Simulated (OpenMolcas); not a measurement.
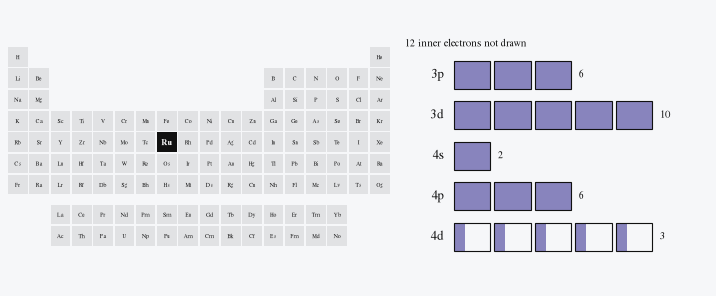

Left, the place of ruthenium in the periodic table; right, the outer shells of the leading configuration of the lowest level: a box for each of the 2l + 1 orbitals, shaded by the share of the shell that is filled, with the electron count at the right.

# Multiconfigurational calculation for Ru⁵⁺ complex (part 1 of 2)

Ru⁵⁺ with 6 ligands (H2O; tetragonal octahedron, 1.81 Å), with no charges around it. Computed at this level: state-averaged CASSCF, active space 3 electrons in the shell 4d, basis ANO-RCC-VTZP on the metal and ANO-RCC-VDZP on the ligands, DKH2 scalar Hamiltonian, spin-orbit coupling by RASSI with atomic mean-field integrals (OpenMolcas).

**Input file**
```
&GATEWAY
Coord
19

Ru 0.0 0.0 0.0
O 1.810000 0.000000 0.000000
H 2.386978 0.779741 0.000000
H 2.386978 -0.779741 0.000000
O 0.000000 1.810000 0.000000
H 0.000000 2.386978 0.779741
H 0.000000 2.386978 -0.779741
O -1.810000 0.000000 0.000000
H -2.386978 0.779741 0.000000
H -2.386978 -0.779741 0.000000
O 0.000000 -1.810000 0.000000
H 0.000000 -2.386978 0.779741
H 0.000000 -2.386978 -0.779741
O 0.000000 0.000000 1.755700
H 0.779741 0.000000 2.332678
H -0.779741 0.000000 2.332678
O 0.000000 0.000000 -1.755700
H 0.779741 0.000000 -2.332678
H -0.779741 0.000000 -2.332678
Basis=Ru.ANO-RCC-VTZP,H.ANO-RCC-VDZP,O.ANO-RCC-VDZP
Group=XYZ
NoMove
AngMom=0.0 0.0 0.0
AMFI
RICD
&SEWARD
&RASSCF
FileOrb=start.orb
Symmetry=1
Spin=4
nActEl=3 0 0
Inactive=24 24
Ras2=5 0
CIRoot=10 10 1
SDav=10
CIMx=300
Iter=150 100
PrWF=0.3
OrbListing=Nothing
MaxOrb=0
LevShft=1.0
>>> COPY $Project.JobIph JOB001
&RASSCF
FileOrb=start.orb
Symmetry=1
Spin=2
nActEl=3 0 0
Inactive=24 24
Ras2=5 0
CIRoot=40 40 1
SDav=40
CIMx=300
Iter=150 100
PrWF=0.3
OrbListing=Nothing
MaxOrb=0
LevShft=1.0
>>> COPY $Project.JobIph JOB002
&RASSI
NrOfJobIphs=2 10 40
1 2 3 4 5 6 7 8 9 10
1 2 3 4 5 6 7 8 9 10 11 12 13 14 15 16 17 18 19 20 21 22 23 24 25 26 27
28 29 30 31 32 33 34 35 36 37 38 39 40
IphNames
JOB001
JOB002
EJob
SpinOrbit
DIPRint=1.0
SOCoupling=1000.0
Subsets=2
Property=9
'ANGMOM' 1 'ANGMOM' 2 'ANGMOM' 3 'MLTPL  1' 1 'MLTPL  1' 2 'MLTPL  1' 3
'AMFI' 1 'AMFI' 2 'AMFI' 3
SOProperty=3
'ANGMOM' 1 'ANGMOM' 2 'ANGMOM' 3
```

The file start.orb holds starting orbitals from an earlier step. A driver script formed the levels outside the program, from RASSI's spin-orbit matrix and the active-space energies, averaged over the components of each term or state.

Run as:
```bash
OMP_NUM_THREADS=1 MOLCAS_MEM=2457 MOLCAS_PROJECT=a pymolcas a.inp > a.log  # once for each step of the input, in one work folder
```

**Output (extracts)**
```
--- SEWARD ---
Basis set label: RU.ANO-RCC...7S6P4D2F1G.

      Electronic valence basis set:
      ------------------
      Associated Effective Charge  44.000000 au
      Associated Actual Charge     44.000000 au
      Nuclear Model: Point charge

      Shell  nPrim  nBasis  Cartesian Spherical Contaminant
         s      21       7        X
         p      18       6        X
         d      13       4                 X
         f       6       2                 X
         g       4       1                 X
                  Relativistic Douglas-Kroll-Hess integrals:
                    - DKH order of Hamiltonian: 2
                    - DKH order of Properties : 0
                  Atomic mean-field integrals
--- RASSCF ---
Wave function specifications:
      -----------------------------

      Number of closed shell electrons          96
      Number of electrons in active shells       3
      Max number of holes in RAS1 space          0
      Max nr of electrons in RAS3 space          0
      Number of inactive orbitals               48
      Number of active orbitals                  5
      Number of secondary orbitals             159
      Spin quantum number                      1.5
      State symmetry                             1
Orbital specifications:
      -----------------------

      Symmetry species                           1   2
                                                ag  au
      Frozen orbitals                            0   0
      Inactive orbitals                         24  24
      Active orbitals                            5   0
      RAS1 orbitals                              0   0
      RAS2 orbitals                              5   0
      RAS3 orbitals                              0   0
      Secondary orbitals                        79  80
      Deleted orbitals                           0   0
      Number of basis functions                108 104
      Number of CSFs                            10
      Number of root(s) required                10
      Iter CI   SX   CI       RASSCF       Energy    max ROT     max BLB   max BLB  Level Ln srch  Step   QN
          iter iter root      energy       change     param      element    value   shift minimum  type update
 Nr of preliminary CI iterations:   1
      Total energies have been shifted. Add                -4000.00 au
        1   1   11    0  -978.98443387    0.00E+00   1.53E-01*  20  27 1  4.50E-01*  1.27   0.00    SX    NO
        2   1   12    0  -980.07330500   -1.09E+00* -1.43E-01*  20  27 1  3.45E-01*  0.95   0.00    SX    NO
        3   1   13    0  -980.43716381   -3.64E-01*  7.84E-02   21  29 1 -1.66E-01*  0.72   0.00    SX    NO
        4   1   13    0  -980.53917375   -1.02E-01* -4.23E-02   21  29 1 -6.25E-02*  0.63   0.00    SX    NO
        5   1   13    0  -980.57006529   -3.09E-02* -4.22E-02   22  26 1 -4.31E-02*  0.61   2.25    LS   YES
        6   1   13    0  -980.58341625   -1.34E-02* -2.42E-02   22  26 1 -2.17E-02*  0.59   1.25    QN   YES
        7   1   12    0  -980.58703335   -3.62E-03* -2.15E-02   20  27 1 -1.68E-02*  0.59   1.97    LS   YES
        8   1   12    0  -980.58818076   -1.15E-03*  1.08E-02   21  29 1  1.89E-02*  0.59   1.09    QN   YES
        9   1   11    0  -980.58941598   -1.24E-03*  1.04E-02   21  29 1  1.03E-02*  0.59   2.01    LS   YES
       10   1   12    0  -980.58983135   -4.15E-04*  2.29E-03    3  51 1 -3.32E-03*  0.59   1.05    QN   YES
       11   1   11    0  -980.58996062   -1.29E-04*  1.02E-03   16  51 1 -1.57E-03*  0.59   1.45    LS   YES
       12   1   10    0  -980.58997437   -1.37E-05* -4.39E-04    5  46 2  1.37E-03*  0.58   1.01    QN   YES
       13   1   10    0  -980.58998061   -6.25E-06*  3.37E-04    8  43 2 -5.46E-04*  0.59   1.03    QN   YES
       14   1    8    0  -980.58998180   -1.18E-06* -3.14E-04   22  26 1  2.93E-04*  0.59   1.21    QN   YES
       15   1    8    0  -980.58998209   -2.89E-07* -2.93E-04   22  26 1  1.76E-04*  0.59   1.56    QN   YES
       16   1    8    0  -980.58998220   -1.17E-07* -1.44E-04   22  26 1  7.22E-05   0.59   1.36    QN   YES
       17   1    7    0  -980.58998223   -3.11E-08*  5.97E-05   17  28 1 -2.21E-05   0.59   1.46    QN   YES
       18   1    6    0  -980.58998224   -8.75E-09  -1.04E-05   20  27 1 -1.15E-05   0.59   1.29    QN   YES
      Convergence after 18 iterations
       19   1    6    0  -980.58998224   -1.37E-09  -1.04E-05   20  27 1 -4.16E-06   0.59   1.29    QN   YES
      Natural orbitals and occupation numbers for root  1
      sym 1:   1.000000   1.000000  -0.000000   1.000000  -0.000000
      Natural orbitals and occupation numbers for root  2
      sym 1:   0.000029   0.999971   0.000029   0.999971   1.000000
      Natural orbitals and occupation numbers for root  3
      sym 1:   0.999743   0.000257   0.000257   0.999743   1.000000
::    RASSCF root number  1 Total energy:  -4980.87178251
::    RASSCF root number  2 Total energy:  -4980.65742429
::    RASSCF root number  3 Total energy:  -4980.64913205
::    RASSCF root number  4 Total energy:  -4980.64521251
::    RASSCF root number  5 Total energy:  -4980.62059078
::    RASSCF root number  6 Total energy:  -4980.60678102
::    RASSCF root number  7 Total energy:  -4980.59386361
::    RASSCF root number  8 Total energy:  -4980.42146694
::    RASSCF root number  9 Total energy:  -4980.42103971
::    RASSCF root number 10 Total energy:  -4980.41252905
--- RASSCF ---
Wave function specifications:
      -----------------------------

      Number of closed shell electrons          96
      Number of electrons in active shells       3
      Max number of holes in RAS1 space          0
      Max nr of electrons in RAS3 space          0
      Number of inactive orbitals               48
      Number of active orbitals                  5
      Number of secondary orbitals             159
      Spin quantum number                      0.5
      State symmetry                             1
Orbital specifications:
      -----------------------

      Symmetry species                           1   2
                                                ag  au
      Frozen orbitals                            0   0
      Inactive orbitals                         24  24
      Active orbitals                            5   0
      RAS1 orbitals                              0   0
      RAS2 orbitals                              5   0
      RAS3 orbitals                              0   0
      Secondary orbitals                        79  80
      Deleted orbitals                           0   0
      Number of basis functions                108 104
      Number of CSFs                            40
      Number of root(s) required                40
      Iter CI   SX   CI       RASSCF       Energy    max ROT     max BLB   max BLB  Level Ln srch  Step   QN
          iter iter root      energy       change     param      element    value   shift minimum  type update
 Nr of preliminary CI iterations:   1
      Total energies have been shifted. Add                -4000.00 au
        1   1   12    0  -980.52049231    0.00E+00  -5.86E-03   16  27 1  8.37E-03*  0.58   0.00    SX    NO
        2   1   11    0  -980.52118026   -6.88E-04*  2.82E-03   17  29 1 -3.02E-03*  0.57   0.00    SX    NO
        3   1   11    0  -980.52133391   -1.54E-04*  1.21E-03   22  26 1 -1.61E-03*  0.57   0.00    SX    NO
        4   1   10    0  -980.52137697   -4.31E-05*  7.44E-04   24  28 1 -9.79E-04*  0.57   0.00    SX    NO
        5   1   10    0  -980.52139141   -1.44E-05*  1.11E-03   24  28 1 -7.44E-04*  0.57   2.50    LS   YES
        6   1    9    0  -980.52139963   -8.22E-06*  3.82E-04   24  28 1 -3.93E-04*  0.57   1.02    QN   YES
        7   1    8    0  -980.52140115   -1.52E-06*  4.68E-04   17  29 1  4.72E-04*  0.57   1.58    QN   YES
        8   1    8    0  -980.52140223   -1.08E-06*  1.17E-04   17  29 1  1.26E-04*  0.57   1.18    QN   YES
        9   1    7    0  -980.52140231   -7.71E-08*  3.87E-05   19  26 1  3.08E-05   0.57   1.33    QN   YES
       10   1    6    0  -980.52140232   -1.55E-08* -1.52E-05   16  27 1  2.45E-05   0.57   1.33    QN   YES
       11   1    5    0  -980.52140232   -2.67E-09   8.86E-06   16  27 1  1.08E-05   0.57   1.26    QN   YES
      Convergence after 11 iterations
       12   1    5    0  -980.52140232   -3.89E-10   8.86E-06   22  26 1  5.05E-06   0.57   1.26    QN   YES
      Natural orbitals and occupation numbers for root  1
      sym 1:   0.995824   1.000513   0.005064   0.997903   0.000696
      Natural orbitals and occupation numbers for root  2
      sym 1:   1.000275   0.994747   0.000652   0.998857   0.005469
      Natural orbitals and occupation numbers for root  3
      sym 1:   1.478205   0.520731   0.003668   0.997213   0.000183
::    RASSCF root number  1 Total energy:  -4980.81529325
::    RASSCF root number  2 Total energy:  -4980.81485011
::    RASSCF root number  3 Total energy:  -4980.80372093
::    RASSCF root number  4 Total energy:  -4980.80273010
::    RASSCF root number  5 Total energy:  -4980.80145870
::    RASSCF root number  6 Total energy:  -4980.76802580
::    RASSCF root number  7 Total energy:  -4980.76591294
::    RASSCF root number  8 Total energy:  -4980.76494425
::    RASSCF root number  9 Total energy:  -4980.60328578
::    RASSCF root number 10 Total energy:  -4980.59947413
::    RASSCF root number 11 Total energy:  -4980.59861217
::    RASSCF root number 12 Total energy:  -4980.59834367
::    RASSCF root number 13 Total energy:  -4980.59719346
::    RASSCF root number 14 Total energy:  -4980.59066226
::    RASSCF root number 15 Total energy:  -4980.58337748
::    RASSCF root number 16 Total energy:  -4980.57937821
::    RASSCF root number 17 Total energy:  -4980.57497693
::    RASSCF root number 18 Total energy:  -4980.57265257
::    RASSCF root number 19 Total energy:  -4980.56354251
::    RASSCF root number 20 Total energy:  -4980.56081099
::    RASSCF root number 21 Total energy:  -4980.55096382
::    RASSCF root number 22 Total energy:  -4980.54554816
::    RASSCF root number 23 Total energy:  -4980.53673281
::    RASSCF root number 24 Total energy:  -4980.52592604
::    RASSCF root number 25 Total energy:  -4980.49869169
::    RASSCF root number 26 Total energy:  -4980.47132596
::    RASSCF root number 27 Total energy:  -4980.38074439
::    RASSCF root number 28 Total energy:  -4980.37978566
::    RASSCF root number 29 Total energy:  -4980.37612702
::    RASSCF root number 30 Total energy:  -4980.37609303
```

(Continued in part 2.) Outcome of the run: converged.

The OpenMolcas run behind this (19 atoms in its input) took 58 s (wall time) on one thread of Arm Neoverse V2. The host was shared with other jobs, which can slow a run.
